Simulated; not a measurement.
Ge wire along [100], 21 atoms a period, H-terminated: electronic bands.

Computed with an electronic-structure code: DFT PBE, plane waves, PAW; relaxation at a fixed period; PAW set soft_1. Settings: stretch 1.06, cutoff 420 eV, 1×1×10 k-mesh, Fermi-Dirac occupations, smearing width 0.05 eV, PAW set soft 1. Values taken over the cell's volume include its vacuum. The program's warnings: k point list ram cut and stress SCF threshold loose.

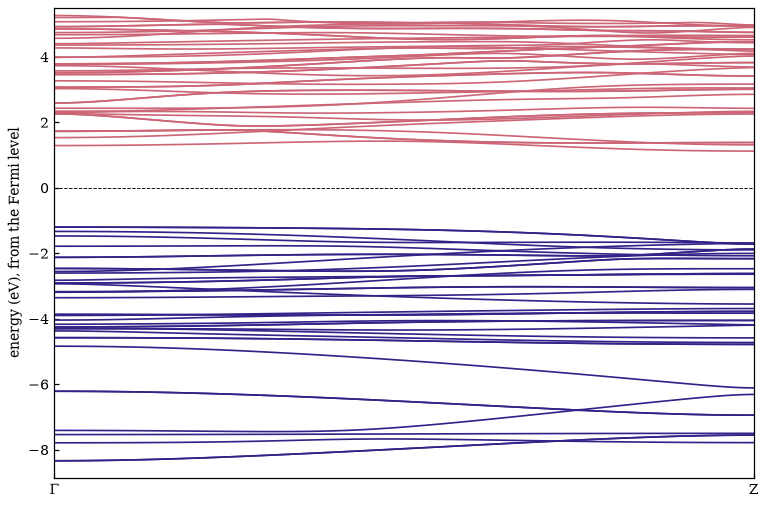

Electronic bands along the path; lines of filled and empty bands in two colours.

Q: What does this show?

The 314 valence electrons fill 157 bands exactly, which allows a gap. The path shows an indirect gap of 2.32 eV (valence top at Γ, conduction bottom at Z). The least direct gap is 2.49 eV.

The electronic bands at the labelled points (eV, zero at the Fermi level; v1 is the highest filled band, c1 the lowest empty one):

| point | v4 | v3 | v2 | v1 | c1 | c2 | c3 | c4 |
| --- | --- | --- | --- | --- | --- | --- | --- | --- |
| Γ | -1.47 | -1.33 | -1.20 | -1.20 | 1.29 | 1.53 | 1.73 | 1.73 |
| Z | -1.72 | -1.72 | -1.69 | -1.69 | 1.12 | 1.31 | 1.38 | 1.38 |

Measured cost: 24 min on 4 threads of Arm Neoverse V1, shared host (relaxation of atoms and bands, PBE, Ge21H20, 41 atoms, k-mesh 1×1×10, cutoff 420 eV).

[Hosts, paths, dates, database ids (printed as entryN), source tags and the programs' standing remarks are cut or masked in the printed files.]
